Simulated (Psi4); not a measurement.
# MP2/def2-QZVP (density fitting, core potential, density fitting for correlation, sweep point 5) run of CH5Bi (BiH2Me)

Aim: the energy change on altering one bond length of CH5Bi (BiH2Me) at MP2/def2-QZVP (density fitting, core potential, density fitting for correlation, sweep point 5), from 2 runs. Input form: a Python script.

Program for the calculation: Psi4 1.11.

### 1 The molecule

CH5Bi has 7 atoms, charge 0, and is taken as a singlet. SMILES: `[H][Bi]([H])[CH3]`. The shape comes from GFN2-xTB, which is rough for such elements, and wasn't checked as a minimum.

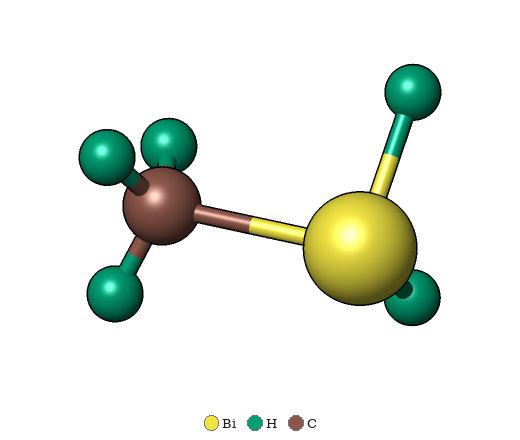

The structure, seen from a chosen angle (bismuth yellow, hydrogen teal, carbon brown).

### 2 The energy at MP2/def2-QZVP (density fitting, core potential, density fitting for correlation, sweep point 5)

run.py

```python
import psi4

psi4.set_memory('1600 MB')
psi4.set_num_threads(1)
psi4.core.set_output_file('psi4.out', False)

m = psi4.geometry("""
0 1
Bi     0.92407607     1.69561346     2.04012943
H      3.68375652     1.66492430     0.12710298
H     -0.37167133     4.03634162     0.00999665
C     -0.84788232    -1.46941324    -0.26870016
H      0.17538548    -3.20820694     0.05805239
H     -0.76275016    -0.99775650    -2.25092838
H     -2.80093316    -1.72150271     0.28434709
units bohr
symmetry c1
""")

psi4.set_options(dict(basis='def2-QZVP', puream=True, scf_type='df', num_frozen_docc=5))

result, w = psi4.energy("mp2", return_wfn=True)
print(f'mp2 energy: {result:.10f} Eh')
for k, v in sorted(psi4.core.scalar_variables().items()):
    print(f'{k:45s} {v:18.10f}')
```

Launch:

```sh
$ python run.py
```

psi4.out, cut to the lines that bear on the results:

```text
[...]
    !!!  WARNING: ECP capability is in beta. Please check occupations closely.  !!!
[...]
  Running in c1 symmetry.
[...]
  Nuclear repulsion =   71.754712102007048
[...]
  Multiplicity = 1
[...]
  Nalpha       = 17
  Nbeta        = 17
[...]
    Number of basis functions: 289
[...]
   @DF-RHF iter   1:  -254.07988228047910   -1.98854e+00   2.42019e-03 DIIS/ADIIS
[...]
   @DF-RHF iter  12:  -254.31944684989449   -4.15810e-11   3.93336e-09 DIIS
[...]
    Orbital Energies [Eh]
    ---------------------
    Doubly Occupied:
       1A    -11.219822     2A     -6.675101     3A     -4.253997
       4A     -4.253396     5A     -4.249540     6A     -1.314134
       7A     -1.312573     8A     -1.305375     9A     -1.305264
      10A     -1.301388    11A     -0.935888    12A     -0.746826
      13A     -0.560557    14A     -0.559649    15A     -0.425554
      16A     -0.404742    17A     -0.346707
[...]
  @DF-RHF Final Energy:  -254.31944684989449
   => Energetics <=
    Nuclear Repulsion Energy =             71.7547121020070477
    One-Electron Energy =                -569.8072881531138592
    Two-Electron Energy =                 243.7331292012123356
    Total Energy =                       -254.3194468498944900
[...]
 Multipole Moments:
 ------------------------------------------------------------------------------------
     Multipole            Electronic (a.u.)      Nuclear  (a.u.)        Total (a.u.)
 ------------------------------------------------------------------------------------
 L = 1.  Multiply by 2.5417464519 to convert [e a0] to [Debye]
 Dipole X            :         11.2786333          -11.4176515           -0.1390181
 Dipole Y            :         20.4385641          -20.6614434           -0.2228793
 Dipole Z            :         20.1274053          -19.8422157            0.2851896
 Magnitude           :                                                    0.3877297
[...]
```

Standard output:

```text
mp2 energy: -255.0891058901 Eh
CURRENT CORRELATION ENERGY                         -0.7696590402
CURRENT ENERGY                                   -255.0891058901
CURRENT REFERENCE ENERGY                         -254.3194468499
CUSTOM SCS-MP2 CORRELATION ENERGY                  -0.7210340380
CUSTOM SCS-MP2 TOTAL ENERGY                      -255.0404808879
DD SOLVATION ENERGY                                 0.0000000000
HF KINETIC ENERGY                                 109.6483752265
HF POTENTIAL ENERGY                              -363.9678220764
HF TOTAL ENERGY                                  -254.3194468499
HF VIRIAL RATIO                                     3.3194091688
MP2 CORRELATION ENERGY                             -0.7696590402
MP2 DOUBLES ENERGY                                 -0.7696590402
MP2 OPPOSITE-SPIN CORRELATION ENERGY               -0.5359396438
MP2 SAME-SPIN CORRELATION ENERGY                   -0.2337193963
MP2 SINGLES ENERGY                                 -0.0000000000
MP2 TOTAL ENERGY                                 -255.0891058901
NUCLEAR REPULSION ENERGY                           71.7547121020
ONE-ELECTRON ENERGY                              -569.8072881531
PCM POLARIZATION ENERGY                             0.0000000000
PE ENERGY                                           0.0000000000
SCF ITERATION ENERGY                             -254.3194468499
SCF ITERATIONS                                     12.0000000000
SCF TOTAL ENERGY                                 -254.3194468499
SCS-MP2 CORRELATION ENERGY                         -0.7210340380
SCS-MP2 TOTAL ENERGY                             -255.0404808879
TWO-ELECTRON ENERGY                               243.7331292012
```

Wall time 19 s (1 thread of Intel Xeon at 2.70GHz, shared host); peak memory 0.7 GiB.

### 3 The distorted shape

job.py

```python
import psi4

psi4.set_memory('1600 MB')
psi4.set_num_threads(1)
psi4.set_output_file('psi4.out', False)

m = psi4.geometry("""
0 1
Bi     1.31472404     1.74603702     1.92950864
H      4.07440448     1.71534787     0.01648219
H      0.01897663     4.08676518    -0.10062414
C     -0.45723435    -1.41898968    -0.37932095
H      0.56603345    -3.15778338    -0.05256840
H     -0.37210219    -0.94733293    -2.36154916
H     -2.80093316    -1.72150271     0.28434709
units au
symmetry c1
""")

psi4.set_options({
    'basis': 'def2-QZVP',
    'puream': True,
    'scf_type': 'df',
    'num_frozen_docc': 5,
})

e, wfn = psi4.energy('mp2', return_wfn=True)
print(f'mp2 energy: {e:.10f} Eh')
```

Launch:

```sh
$ python job.py
```

psi4.out, cut to the lines that bear on the results:

```text
[...]
    !!!  WARNING: ECP capability is in beta. Please check occupations closely.  !!!
[...]
  Running in c1 symmetry.
[...]
  Nuclear repulsion =   70.987072810202463
[...]
  Multiplicity = 1
[...]
  Nalpha       = 17
  Nbeta        = 17
[...]
    Number of basis functions: 289
[...]
   @DF-RHF iter   1:  -254.05473980821284   -2.05020e+00   2.40937e-03 DIIS/ADIIS
[...]
   @DF-RHF iter  12:  -254.29795118661326   -3.57545e-11   3.55829e-09 DIIS
[...]
    Orbital Energies [Eh]
    ---------------------
    Doubly Occupied:
       1A    -11.243259     2A     -6.676948     3A     -4.255811
       4A     -4.255282     5A     -4.251408     6A     -1.315918
       7A     -1.314521     8A     -1.307240     9A     -1.307112
      10A     -1.303253    11A     -0.919196    12A     -0.745223
      13A     -0.563948    14A     -0.518287    15A     -0.425866
      16A     -0.403431    17A     -0.348980
[...]
  @DF-RHF Final Energy:  -254.29795118661326
   => Energetics <=
    Nuclear Repulsion Energy =             70.9870728102024628
    One-Electron Energy =                -568.2586791568172657
    Two-Electron Energy =                 242.9736551600015559
    Total Energy =                       -254.2979511866132611
[...]
 Multipole Moments:
 ------------------------------------------------------------------------------------
     Multipole            Electronic (a.u.)      Nuclear  (a.u.)        Total (a.u.)
 ------------------------------------------------------------------------------------
 L = 1.  Multiply by 2.5417464519 to convert [e a0] to [Debye]
 Dipole X            :         11.6966028          -11.7490746           -0.0524718
 Dipole Y            :         20.5253014          -20.7042224           -0.1789210
 Dipole Z            :         20.0354101          -19.7483658            0.2870443
 Magnitude           :                                                    0.3422871
[...]
```

The script printed:

```text
mp2 energy: -255.0693949041 Eh
```

It took 15 s on 1 thread of Intel Xeon at 2.70GHz, shared host; peak memory 0.69 GiB.

### 4 Results

At MP2/def2-QZVP (density fitting, core potential, density fitting for correlation, sweep point 5), 5 core orbitals frozen:

```
                                                         quantity          value
                                        first shape: total energy  -255.08911 Eh
                 first shape: HOMO energy (Hartree–Fock orbitals)       -9.43 eV
                 first shape: LUMO energy (Hartree–Fock orbitals)        1.95 eV
               first shape: HOMO–LUMO gap (Hartree–Fock orbitals)       11.38 eV
         first shape: correlation energy (5 core orbitals frozen)     -769.7 mEh
                                    distorted shape: total energy  -255.06939 Eh
             distorted shape: HOMO energy (Hartree–Fock orbitals)       -9.50 eV
             distorted shape: LUMO energy (Hartree–Fock orbitals)        1.91 eV
           distorted shape: HOMO–LUMO gap (Hartree–Fock orbitals)       11.40 eV
     distorted shape: correlation energy (5 core orbitals frozen)     -771.4 mEh
energy change with the C4–H7 bond stretched from 1.082 to 1.299 Å       0.536 eV
```

In words: With the C4–H7 bond stretched from 1.082 to 1.299 Å the energy rises by 0.54 eV (12.4 kcal/mol). The first shape isn't relaxed at this level, so the change isn't measured from a minimum.
